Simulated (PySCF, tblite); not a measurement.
# C5H8BNO3: geometry, infrared bands and NMR shifts

What infrared bands and NMR shifts should C5H8BNO3 (`O=CN[C@@H]1C=C[C@H]1B(O)O`) show?

The runs use tblite 0.8.0 and PySCF 2.14.0, with density-fitted response routines of our own; the level of theory stands in each step. All values are computed, except where a source is named. Atoms count from 0, in the outputs and in this text.

**1. Starting geometry**

18 atoms, charge 0, multiplicity 1; geometry from: force field or distance geometry start.

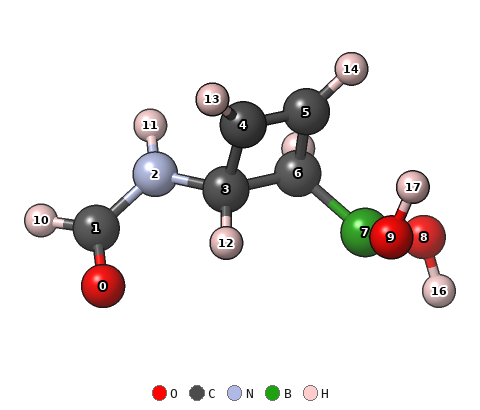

The starting geometry (oxygen red, carbon dark grey, nitrogen light blue, boron green, hydrogen pink), atoms numbered.

**2. Geometry optimisation with GFN2-xTB**

What the job is given:

```
{"job": {"kind": "relax", "xc": "GFN2-xTB", "basis": "xTB"}, "charge": 0, "multiplicity": 1}
O      2.152000     0.951200    -2.355000
C      2.689900     0.429000    -1.378600
N      1.977400     0.067800    -0.202000
C      0.554200     0.348200    -0.189800
C      0.252500     1.211800     0.967800
C     -0.555500     0.354200     1.468100
C     -0.359000    -0.629700     0.398000
B     -1.764600    -0.821600    -0.340500
O     -2.431100    -2.116400    -0.149700
O     -2.627900     0.358000    -0.351400
H      3.772700     0.246500    -1.458800
H      2.417400    -0.375500     0.626100
H      0.165300     0.823500    -1.120400
H      0.599400     2.219500     1.251400
H     -1.177100     0.345800     2.383900
H      0.033300    -1.561900     0.854500
H     -2.837300    -2.437600    -1.007100
H     -2.870500     0.593500     0.591900
```

On the command line:

```console
> OMP_NUM_THREADS=1 python probes_run.py task.json out
```

This one command runs all jobs of the session in turn.

Output:

```text
step      E/eV     max force
  0    -845.78529    4.559
  1    -846.49147    4.361
  2    -846.90017    1.380
  3    -847.06940    1.305
  4    -847.23735    1.234
  5    -847.40829    1.324
  6    -847.50362    1.336
  7    -847.64752    1.012
  8    -847.76877    1.058
  9    -847.84715    0.837
 10    -847.90673    1.110
 11    -847.99296    0.759
 12    -848.06501    0.678
 13    -848.10084    0.426
 14    -848.10772    0.756
 15    -848.12184    0.236
 16    -848.13205    0.243
 17    -848.13954    0.257
 18    -848.14677    0.207
 19    -848.15261    0.178
 20    -848.15723    0.146
 21    -848.15991    0.137
 22    -848.16208    0.138
 23    -848.16453    0.119
 24    -848.16762    0.174
 25    -848.17071    0.154
 26    -848.17306    0.127
 27    -848.17482    0.126
 28    -848.17673    0.129
 29    -848.17918    0.178
 30    -848.18176    0.156
 31    -848.18386    0.105
 32    -848.18552    0.098
 33    -848.18720    0.114
 34    -848.18892    0.120
 35    -848.19032    0.069
 36    -848.19122    0.075
 37    -848.19187    0.088
 38    -848.19257    0.091
 39    -848.19343    0.081
 40    -848.19442    0.081
 41    -848.19543    0.078
 42    -848.19641    0.072
 43    -848.19724    0.058
 44    -848.19785    0.049
 45    -848.19827    0.042
 46    -848.19864    0.048
 47    -848.19906    0.058
 48    -848.19964    0.069
 49    -848.20042    0.074
 50    -848.20129    0.060
 51    -848.20203    0.066
 52    -848.20259    0.059
 53    -848.20309    0.073
 54    -848.20375    0.083
 55    -848.20471    0.084
 56    -848.20582    0.082
 57    -848.20686    0.060
 58    -848.20767    0.066
 59    -848.20836    0.071
 60    -848.20908    0.065
 61    -848.20972    0.044
 62    -848.21017    0.037
 63    -848.21047    0.034
 64    -848.21071    0.037
 65    -848.21094    0.042
 66    -848.21115    0.035
 67    -848.21131    0.031
 68    -848.21146    0.030
 69    -848.21162    0.029
 70    -848.21177    0.038
 71    -848.21190    0.030
 72    -848.21202    0.028
 73    -848.21210    0.026
 74    -848.21216    0.020
 75    -848.21222    0.019
 76    -848.21229    0.024
 77    -848.21240    0.032
 78    -848.21257    0.035
 79    -848.21277    0.038
 80    -848.21295    0.036
 81    -848.21310    0.031
 82    -848.21324    0.032
 83    -848.21338    0.026
 84    -848.21351    0.030
 85    -848.21364    0.030
 86    -848.21377    0.033
 87    -848.21388    0.024
 88    -848.21396    0.017
 89    -848.21402    0.016
 90    -848.21406    0.018
 91    -848.21410    0.018
 92    -848.21412    0.013
 93    -848.21415    0.012
 94    -848.21419    0.017
 95    -848.21423    0.026
 96    -848.21429    0.029
 97    -848.21435    0.023
 98    -848.21440    0.019
 99    -848.21446    0.022
100    -848.21454    0.021
101    -848.21462    0.020
102    -848.21469    0.017
103    -848.21473    0.012
104    -848.21476    0.015
105    -848.21479    0.016
106    -848.21482    0.017
107    -848.21486    0.019
108    -848.21490    0.019
109    -848.21493    0.013
110    -848.21496    0.011
111    -848.21497    0.009
```

Along the way: (not every step is listed)

```csv
step,energy from step 0 (eV),largest force (eV/Å)
0,0.0000,4.5592
1,-0.7062,4.3606
2,-1.1149,1.3802
3,-1.2841,1.3045
4,-1.4521,1.2338
5,-1.6230,1.3240
6,-1.7183,1.3362
7,-1.8622,1.0122
8,-1.9835,1.0576
17,-2.3542,0.2570
26,-2.3878,0.1267
35,-2.4050,0.0695
44,-2.4126,0.0495
53,-2.4178,0.0735
62,-2.4249,0.0369
71,-2.4266,0.0297
80,-2.4277,0.0363
89,-2.4287,0.0164
98,-2.4291,0.0185
106,-2.4295,0.0170
107,-2.4296,0.0186
108,-2.4296,0.0187
109,-2.4296,0.0132
110,-2.4297,0.0106
111,-2.4297,0.0095
```

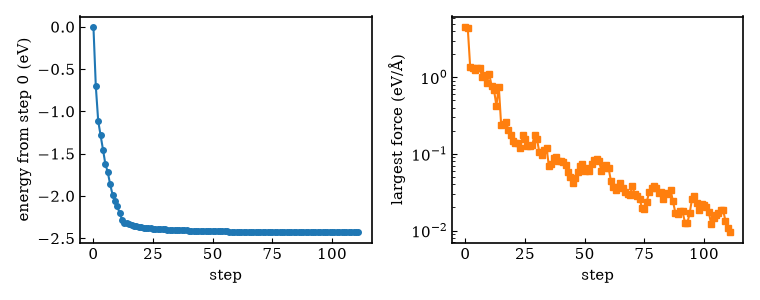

Energy and force, step by step.

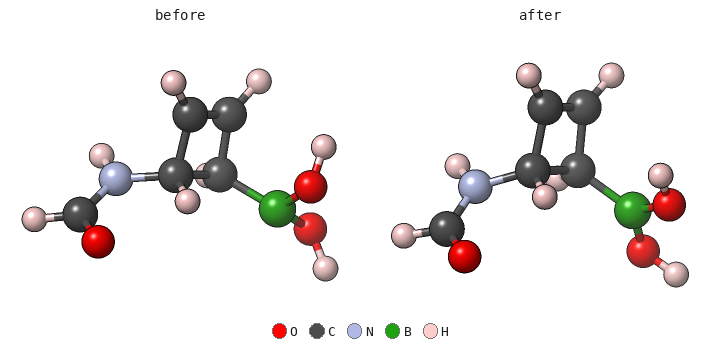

Before and after, at one scale.

Close pairs (by a distance rule), those that changed most:

```csv
bond,before (Å),after (Å),change (Å)
B7–O8,1.469,1.344,-0.125
C3–C6,1.461,1.572,+0.111
B7–O9,1.462,1.357,-0.105
C1–N2,1.422,1.346,-0.076
C4–C5,1.280,1.330,+0.050
O9–H17,1.002,0.956,-0.046
O8–H16,1.002,0.959,-0.043
C5–C6,1.467,1.509,+0.043
```

The next job starts from the end point, and lists it.

**3. Vibrational analysis with GFN2-xTB**

What the job is given:

```
{"job": {"kind": "ir", "xc": "GFN2-xTB", "basis": "xTB"}, "charge": 0, "multiplicity": 1}
O      1.886840     0.751156    -2.476901
C      2.420939     0.267335    -1.510980
N      1.864355     0.139659    -0.292468
C      0.512018     0.533734    -0.013783
C      0.268647     1.323631     1.248836
C     -0.520932     0.397657     1.784557
C     -0.410842    -0.565865     0.627820
B     -1.750590    -0.923110    -0.179494
O     -1.937987    -2.195684    -0.569645
O     -2.695683     0.002251    -0.483108
H      3.456739    -0.120770    -1.532364
H      2.379373    -0.290421     0.459419
H      0.121003     0.979482    -0.931819
H      0.616846     2.292769     1.556442
H     -1.089440     0.333667     2.694442
H      0.143862    -1.472450     0.872348
H     -2.742705    -2.345596    -1.068481
H     -2.531202     0.898871    -0.196477
```

Output:

```text
mode    cm-1     km/mol
  1      24.9      1.58
  2      41.4      6.22
  3      75.0      7.20
  4     122.6      2.94
  5     184.3     13.10
  6     212.8     23.22
  7     246.5      3.26
  8     318.8      3.91
  9     355.6      7.35
 10     432.5     45.25
 11     528.1     51.03
 12     542.1     24.06
 13     551.3     45.64
 14     565.6     15.76
 15     643.0    272.31
 16     697.6     17.69
 17     737.6      8.60
 18     816.9      8.44
 19     839.4     14.97
 20     890.2      9.33
 21     922.7      6.68
 22     950.5    125.98
 23     957.2    171.83
 24     976.6      6.95
 25     987.9     19.42
 26    1023.9     12.07
 27    1053.5      8.11
 28    1128.9      5.93
 29    1145.8      6.38
 30    1160.0      6.96
 31    1174.6     20.77
 32    1217.2     30.35
 33    1232.5    245.55
 34    1250.9    182.71
 35    1269.0     50.07
 36    1322.7    419.67
 37    1379.6      2.69
 38    1420.0    162.04
 39    1652.5      3.17
 40    1768.3    627.16
 41    2768.4    169.75
 42    2958.8      6.60
 43    2976.7     39.46
 44    3112.2     27.15
 45    3131.0     65.59
 46    3456.0      6.42
 47    3603.9     17.99
 48    3649.5     16.78
```

The strongest bands and the atoms that carry them (share of the mass-weighted mode):

```csv
cm⁻¹,km/mol,atoms
643,272.3,"H16 65 %, B7 18 %, O8 11 %"
957,171.8,"H17 32 %, H16 27 %, O8 26 %"
1232,245.6,"B7 24 %, H12 15 %, C4 10 %"
1251,182.7,"B7 25 %, C6 21 %, C5 15 %"
1323,419.7,"B7 61 %, O8 14 %"
1420,162.0,"N2 35 %, H11 24 %, C1 13 %"
1768,627.2,"C1 63 %, O0 34 %"
2768,169.8,H10 94 %
```

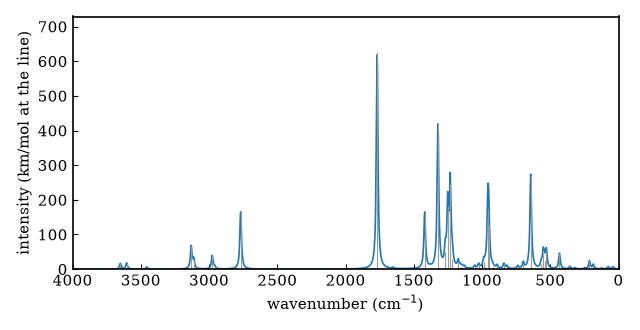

The infrared spectrum from these modes, unscaled. Lines are broadened to a width of 14 cm⁻¹ (Lorentzian).

**4. Nuclear shieldings: PBE0/pcSseg-1**

Settings changed since step 3:

```diff
@@ -1,2 +1,2 @@
-{"job": {"kind": "ir", "xc": "GFN2-xTB", "basis": "xTB"}, "charge": 0, "multiplicity": 1}
+{"job": {"kind": "nmr", "xc": "PBE0", "basis": "pcSseg-1"}, "charge": 0, "multiplicity": 1}
 O      1.886840     0.751156    -2.476901
```

Level: GIAO PBE0/pcSseg-1 NMR shielding, non-relativistic, gas phase.

Output:

```text
coarse grid: 15800 points
cycle   1  E = -499.7315109535  dE =  1.911e+00  |g| = 1.165e+00  |ddm| = 3.922e+00
cycle   2  E = -499.0955443335  dE =  6.360e-01  |g| = 2.141e+00  |ddm| = 2.673e+00
cycle   3  E = -499.9603578754  dE = -8.648e-01  |g| = 3.915e-01  |ddm| = 2.076e+00
cycle   4  E = -499.9889507853  dE = -2.859e-02  |g| = 9.912e-02  |ddm| = 3.291e-01
cycle   5  E = -499.9904764940  dE = -1.526e-03  |g| = 2.973e-02  |ddm| = 7.453e-02
cycle   6  E = -499.9906599928  dE = -1.835e-04  |g| = 9.736e-03  |ddm| = 2.954e-02
cycle   7  E = -499.9906792663  dE = -1.927e-05  |g| = 3.384e-03  |ddm| = 9.063e-03
cycle   8  E = -499.9906817325  dE = -2.466e-06  |g| = 9.953e-04  |ddm| = 3.265e-03
final grid: 154840 points
cycle   9  E = -500.0771390793  dE = -4.074e-05  |g| = 1.374e-02  |ddm| = 4.429e-02
cycle  10  E = -500.0770528756  dE =  8.620e-05  |g| = 2.524e-02  |ddm| = 2.806e-02
cycle  11  E = -500.0771753703  dE = -1.225e-04  |g| = 2.986e-03  |ddm| = 1.914e-02
cycle  12  E = -500.0771771633  dE = -1.793e-06  |g| = 3.950e-04  |ddm| = 2.423e-03
cycle  13  E = -500.0771771883  dE = -2.500e-08  |g| = 1.497e-04  |ddm| = 3.739e-04
cycle  14  E = -500.0771771927  dE = -4.330e-09  |g| = 3.084e-05  |ddm| = 1.240e-04
cycle  15  E = -500.0771771928  dE = -1.579e-10  |g| = 1.591e-05  |ddm| = 4.165e-05
converged SCF energy = -500.0771771928

GIAO shielding tensors (ppm)
atom      isotropic    diamagn.    paramagn.     s11        s22        s33       span
  0 O      -81.208     403.017    -484.226   -399.301   -190.374    346.050    745.352
  1 C       27.056     242.226    -215.169    -68.351     54.787     94.732    163.083
  2 N      116.392     328.462    -212.070     19.859    132.652    196.665    176.807
  3 C      136.439     247.763    -111.323    106.570    147.640    155.108     48.538
  4 C       38.042     254.808    -216.766    -65.042     40.361    138.807    203.848
  5 C       34.009     257.046    -223.036    -81.221     26.009    157.241    238.462
  6 C      139.066     252.341    -113.274    127.027    139.800    150.373     23.346
  7 B       72.557     193.868    -121.311     58.559     64.462     94.650     36.090
  8 O      215.748     384.854    -169.107    116.552    254.815    275.876    159.325
  9 O      221.053     388.246    -167.193     96.252    264.105    302.803    206.551
 10 H       23.508      24.634      -1.126     19.619     23.176     27.729      8.110
 11 H       27.171      34.437      -7.266     23.388     28.430     29.695      6.307
 12 H       26.372      33.545      -7.173     21.942     27.960     29.213      7.271
 13 H       25.303      33.228      -7.925     24.599     24.859     26.450      1.851
 14 H       25.183      32.634      -7.451     24.240     25.270     26.038      1.798
 15 H       29.392      33.639      -4.247     26.343     29.622     32.210      5.867
 16 H       27.468      29.087      -1.619     21.680     22.870     37.854     16.174
 17 H       27.254      33.325      -6.071     20.804     26.053     34.906     14.102
```

Run time: 1.9 min. Hardware: 1 thread of Intel Xeon at 2.50GHz, shared host; peak memory 0.93 GiB.

The references, computed at this level on geometries of the same kind, shield at (ppm): ¹H TMS 31.72, ¹³C TMS 186.9, ¹⁵N NH3 267.7, ¹⁷O H2O 336.1, ¹¹B BF3·OEt2 100.1. Their shielding less the atom's gives the shift. The references are single molecules in the gas phase, so shifts against H2O, NH3, PH3, H3PO4 or CFCl3 are not on the usual liquid scales and can be off by tens of ppm. Atoms listed in one row are averaged.

```csv
atoms,environment,σ (ppm),δ (ppm),δ scaled to CDCl3
C1,amide carbonyl carbon,27.1,159.9,154.1
C5,alkene CH,34.0,152.9,147.3
C4,alkene CH,38.0,148.9,143.4
C3,allylic sp3 CH bonded to N,136.4,50.5,47.4
C6,allylic sp3 CH bonded to B,139.1,47.9,44.8
H10,hydrogen on an amide carbonyl carbon,23.51,8.21,7.84
H14,hydrogen on an alkene CH,25.18,6.53,6.27
H13,hydrogen on an alkene CH,25.30,6.41,6.15
H12,hydrogen on an allylic sp3 CH bonded to N,26.37,5.35,5.14
H11,hydrogen on an amide-type nitrogen,27.17,4.55,–
"H16, H17",hydrogen on an oxygen bonded to B,27.36,4.36,–
H15,hydrogen on an allylic sp3 CH bonded to B,29.39,2.33,2.30
O0,amide-type carbonyl oxygen,-81.2,417.3,–
"O8, O9","oxygen bonded to B, H",218.4,117.7,–
N2,amide-type nitrogen,116.4,151.3,–
B7,"boron bonded to C, 2 O",72.6,27.5,–
```

The scaled column applies a straight-line fit of computed shieldings to shifts measured in CDCl3 (root-mean-square error 0.16 ppm for H, 1.9 ppm for C).

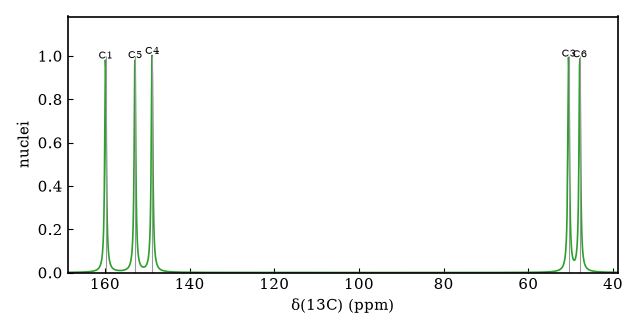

¹³C lines at the computed shifts, without couplings. Lines are broadened to a width of 0.45 ppm (Lorentzian).

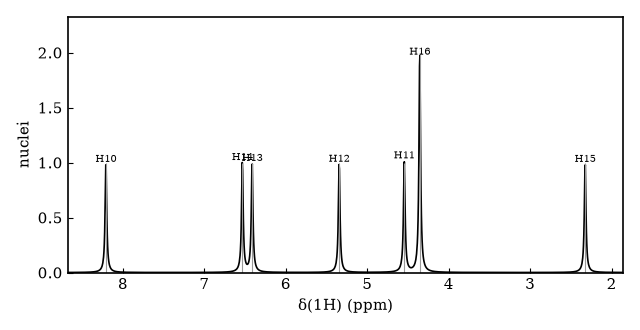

¹H lines at the computed shifts, without couplings. Lines are broadened to a width of 0.02 ppm (Lorentzian).

Charges from the same density, by scheme (e):

```csv
atoms,Mulliken,IAO,Hirshfeld,ESP fit
O0,-0.44,-0.49,-0.29,-0.51
C1,0.42,0.31,0.13,0.45
N2,-0.44,-0.33,-0.10,-0.64
C3,-0.05,-0.01,0.02,0.64
C4,-0.04,-0.19,-0.06,-0.52
C5,-0.11,-0.14,-0.04,-0.06
C6,-0.32,-0.29,-0.11,-0.36
B7,0.61,0.51,0.25,0.70
"O8, O9",-0.40,-0.55,-0.26,-0.72
```

Hirshfeld charges:

O0 -0.29; C1 0.13; N2 -0.10; C3 0.02; C4 -0.06; C5 -0.04; C6 -0.11; B7 0.25; O8 -0.25; O9 -0.26; H10 0.05; H11 0.14; H12 0.04; H13 0.05; H14 0.05; H15 0.04; H16 0.18; H17 0.17

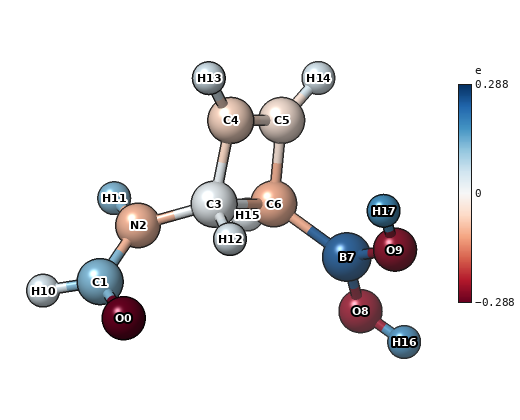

Hirshfeld charges, as colours on the atoms.

Mayer bond orders: O0–C1 1.90, C1–N2 1.19, N2–C3 0.88, C3–C4 1.01, C4–C5 1.78, C5–C6 1.03, C6–B7 0.84, B7–O8 1.28, B7–O9 1.23, C6–C3 0.97.

Ring of atoms C3, C4, C5, C6: NICS(0) 1.1, NICS(1) -2.1, NICS(1)zz 0.5 ppm (means of both faces).

**5. Summary of results**

| quantity | value |
| --- | --- |
| strongest single infrared mode (GFN2-xTB) | 1768 cm⁻¹, 627 km/mol |
| zero-point energy (GFN2-xTB) | 83.6 kcal/mol |
| ¹³C shifts against TMS (PBE0/pcSseg-1) | 159.9, 152.9, 148.9, 50.5, 47.9 ppm |
| ¹H shifts against TMS (PBE0/pcSseg-1, means over atoms taken as alike) | 8.21, 6.53, 6.41, 5.35, 4.55, 4.36, 2.33 ppm |
| ¹⁷O shifts against H2O (PBE0/pcSseg-1, means over atoms taken as alike) | 417.3, 117.7 ppm |
| ¹⁵N shifts against NH3 (PBE0/pcSseg-1) | 151.3 ppm |
| ¹¹B shifts against BF3·OEt2 (PBE0/pcSseg-1) | 27.5 ppm |

**Reading.** Over 111 steps the energy fell by 2.430 eV; of the close pairs, B7–O8 changed most, 1.469 to 1.344 Å. All 48 modes are real, so the xTB geometry is a minimum. The strongest single mode, at 1768 cm⁻¹, moves mainly C1 and O0. Unscaled tight-binding wavenumbers are off by several per cent, some by more. Its intensities can rank the bands wrongly. At PBE0/pcSseg-1: Shielding is most anisotropic at O0 (span 745 ppm, paramagnetic term -484 ppm).
